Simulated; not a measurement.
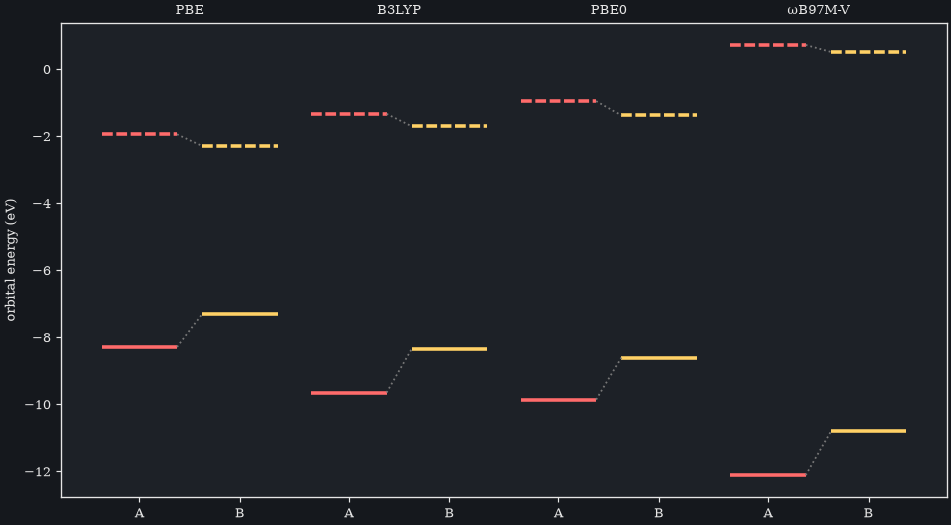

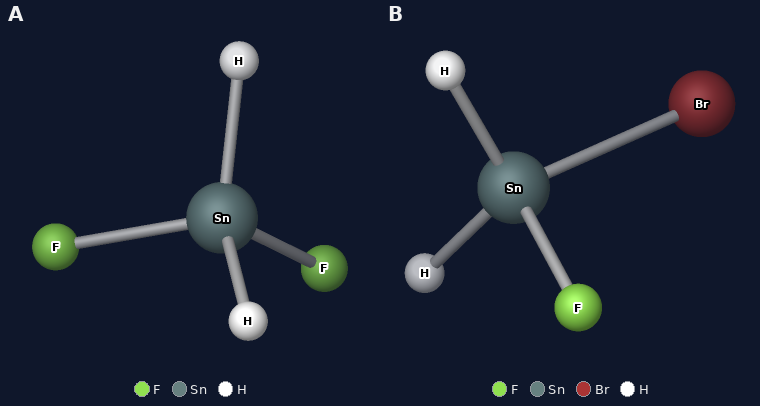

One change: A, SnH₂F₂ (SMILES [F][SnH2][F]), becomes B, SnH₂BrF (SMILES [F][SnH2][Br]). F on Sn is replaced by Br. HOMO (solid) and LUMO (dashed) computed in def2-TZVPP at PBE0-D4/def2-TZVP geometries, both minima by their frequencies, gas phase. Empty levels above zero depend strongly on the basis.

What does the change do to HOMO and LUMO?

Answer. PBE: the HOMO rises by 0.98 eV, the LUMO falls by 0.35 eV, and the separation goes from 6.35 to 5.02 eV. B3LYP: the HOMO rises by 1.31 eV, the LUMO falls by 0.37 eV, and the separation goes from 8.31 to 6.64 eV. PBE0: the HOMO rises by 1.25 eV, the LUMO falls by 0.42 eV, and the separation goes from 8.91 to 7.23 eV. ωB97M-V: the HOMO rises by 1.30 eV, the LUMO falls by 0.21 eV, and the separation goes from 12.83 to 11.32 eV.

Do the functionals agree on the effect?

Answer. They agree on the direction for both levels; the HOMO shift lies between 0.98 and 1.31 eV and the LUMO shift between −0.42 and −0.21 eV, while the separations themselves differ by up to 6.5 eV between functionals.

Caveats: core potentials past krypton; spin-orbit coupling is left out, and with Sn it can shift these values.
